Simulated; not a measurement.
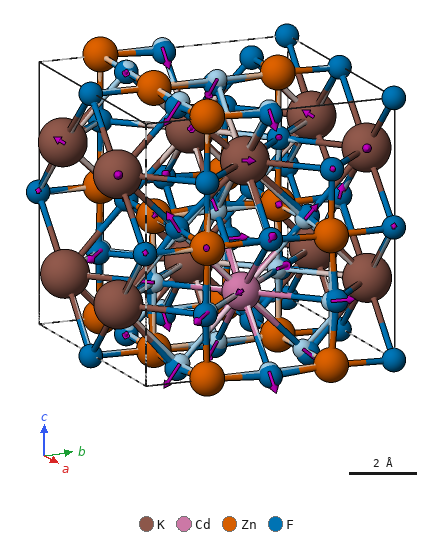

This is a relaxation of a defect cell of composition K7CdZn8F23 (cell charge −1). The starting structure is drawn faded, the final one solid; purple arrows show the displacements, 5 times their true length.

The picture is a ball-and-stick view of the cell of the calculation (origin shifted), seen slightly off an axis.

Level of theory: DFT, PBEsol, PAW, plane waves.

Input
```yaml
crystal:
  lattice:
    - [8.104526, 0.000000, 0.000000]
    - [0.000000, 8.104526, 0.000000]
    - [0.000000, 0.000000, 8.104526]
  atoms:
    - { symbol: K, position: [0.000499, 0.001625, 0.995436] }
    - { symbol: K, position: [0.999154, 0.000440, 0.503405] }
    - { symbol: K, position: [0.999140, 0.498162, 0.001875] }
    - { symbol: K, position: [0.999539, 0.501954, 0.502025] }
    - { symbol: K, position: [0.493872, 0.999295, 0.998433] }
    - { symbol: K, position: [0.500201, 0.001273, 0.499758] }
    - { symbol: K, position: [0.499417, 0.497656, 0.999660] }
    - { symbol: Cd, position: [0.501291, 0.501188, 0.504213], spin: 0.333 }
    - { symbol: Zn, position: [0.248676, 0.248249, 0.246428], spin: 0.333 }
    - { symbol: Zn, position: [0.250769, 0.246063, 0.749077], spin: 0.333 }
    - { symbol: Zn, position: [0.253086, 0.750124, 0.249150] }
    - { symbol: Zn, position: [0.243633, 0.747452, 0.749899] }
    - { symbol: Zn, position: [0.751271, 0.247716, 0.250981] }
    - { symbol: Zn, position: [0.754482, 0.252079, 0.750838] }
    - { symbol: Zn, position: [0.747819, 0.751243, 0.256351] }
    - { symbol: Zn, position: [0.749149, 0.751551, 0.746089] }
    - { symbol: F, position: [0.251461, 0.251731, 0.499776] }
    - { symbol: F, position: [0.253970, 0.751793, 0.998614] }
    - { symbol: F, position: [0.251108, 0.746827, 0.501708] }
    - { symbol: F, position: [0.750922, 0.252237, 0.001760] }
    - { symbol: F, position: [0.749538, 0.253787, 0.504624] }
    - { symbol: F, position: [0.746497, 0.750052, 0.997203] }
    - { symbol: F, position: [0.749350, 0.749995, 0.496173] }
    - { symbol: F, position: [0.002313, 0.247824, 0.250493] }
    - { symbol: F, position: [0.999030, 0.252434, 0.754020] }
    - { symbol: F, position: [0.997421, 0.750471, 0.246841] }
    - { symbol: F, position: [0.002582, 0.753193, 0.749601] }
    - { symbol: F, position: [0.501723, 0.247360, 0.250408] }
    - { symbol: F, position: [0.500385, 0.246860, 0.752614] }
    - { symbol: F, position: [0.496674, 0.744167, 0.254346] }
    - { symbol: F, position: [0.501484, 0.750422, 0.750016] }
    - { symbol: F, position: [0.246937, 0.000672, 0.247658] }
    - { symbol: F, position: [0.246425, 0.997355, 0.743200] }
    - { symbol: F, position: [0.249686, 0.504929, 0.248819] }
    - { symbol: F, position: [0.250670, 0.504086, 0.748156] }
    - { symbol: F, position: [0.749301, 0.999125, 0.245930] }
    - { symbol: F, position: [0.750002, 0.999420, 0.747454] }
    - { symbol: F, position: [0.747744, 0.500882, 0.251910] }
    - { symbol: F, position: [0.752475, 0.500431, 0.751790] }
  symmetry: { detect: false }
kpoints:
  mp_grid: { grid: [1, 1, 1], shift: [0.25, 0.25, 0.25] }
hamiltonian:
  xc: pbesol
total_charge: -1
magnetization:
  spin_polarized: true
scf:
  occupations: { method: fermi_dirac, width: 0.01 }
relax:
  f_tol: 0.03
  max_steps: 80
  escape_saddle: false
  adjacent_minimum: "off"
output:
  forces: true
  eigenvalues: true
  populations: true
  charged_corrections: { epsilon: 8 }
```

Launched with:
```bash
dft run in.yaml --threads 8 --pin off --max-ram 13300MiB --runs-dir r --events-out ev --progress --plain
```

> Which element moves most?

Fluorine: up to 0.22 Å, against 0.11 Å for potassium.

> Describe the change and its energy.

The largest move is that of F35, 0.22 Å roughly along [−2 −1 3]. By element the largest moves are F 0.22 Å, K 0.11 Å, Cd 0.06 Å, Zn 0.06 Å. The lattice vectors keep their values. Among the contacts that change: K5–F30 2.929 → 2.697 Å, Cd8–F23 2.848 → 3.062 Å, Cd8–F35 2.835 → 3.046 Å, Cd8–F30 2.825 → 3.028 Å. Bond angles that change, for instance: Zn10–F35–Zn12 178.3° → 168.8°, Zn15–F23–Zn16 179.2° → 170.3°, F19–Zn12–F35 89.4° → 97.9°. After 3 accepted moves (4 points after the start) the energy has fallen by 0.783 eV per cell of the calculation. Largest force component: 0.91 eV/Å at the start, 0.019 eV/Å at the end. 1 step only repeated the SCF at the same geometry. Cost: 40 s on 8 threads of Arm Neoverse-V1, peak memory 1.6 GiB.

Limits of the set-up: the periodic images lie only 8.1 Å apart, so the values are limited by the cell's size; the cell is charged, on a uniform background, and energies carry no finite-size correction.
